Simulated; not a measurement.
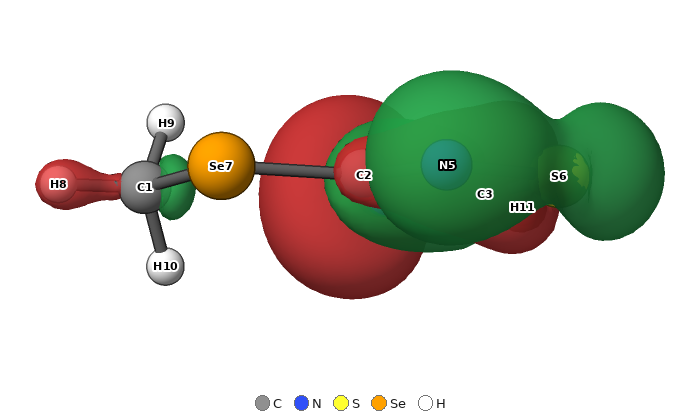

The picture shows: C$_{3}$H$_{4}$N$_{2}$SSe (SMILES C[Se]c1ncsn1). The HOMO−1 at ±0.08 Å⁻³ᐟ² (green and red are the two phases), seen from one side.

Geometry: PBE-D3(BJ)/def2-SVP.

Method: isolated molecule in a Gaussian basis; Kohn-Sham density functional theory, functional PBE0.

```yaml
atoms:
  - { symbol: C, position_ang: [-0.6229, -2.6101, -0.8537] }
  - { symbol: C, position_ang: [1.2325, -1.0912, 0.7738] }
  - { symbol: C, position_ang: [0.8803, 1.0614, 0.7258] }
  - { symbol: N, position_ang: [0.4431, -0.0863, 0.2599] }
  - { symbol: N, position_ang: [2.2353, -0.7969, 1.5934] }
  - { symbol: S, position_ang: [2.2488, 0.8725, 1.7810] }
  - { symbol: Se, position_ang: [0.9094, -2.9158, 0.3273] }
  - { symbol: H, position_ang: [-0.9370, -3.6110, -1.2053] }
  - { symbol: H, position_ang: [-1.4424, -2.1245, -0.2951] }
  - { symbol: H, position_ang: [-0.3237, -1.9791, -1.7091] }
  - { symbol: H, position_ang: [0.4346, 2.0374, 0.4790] }
```

**Describe this orbital and give its energy.**

It lies mainly on N4 (about 45 %), N5 (about 25 %), S6 (about 10 %) and C2 (about 5 %). Its energy is −8.55 eV.

Timing: the run behind this (11 atoms in its input) needed 6.9 s (wall time) on 4 threads of Arm Neoverse V1. Launch command: `dft run input.yaml --threads 4 --pin off --max-ram 7830MiB --events-out events.jsonl --progress --plain --runs-dir runs`. The host was shared, and the program was a development build.
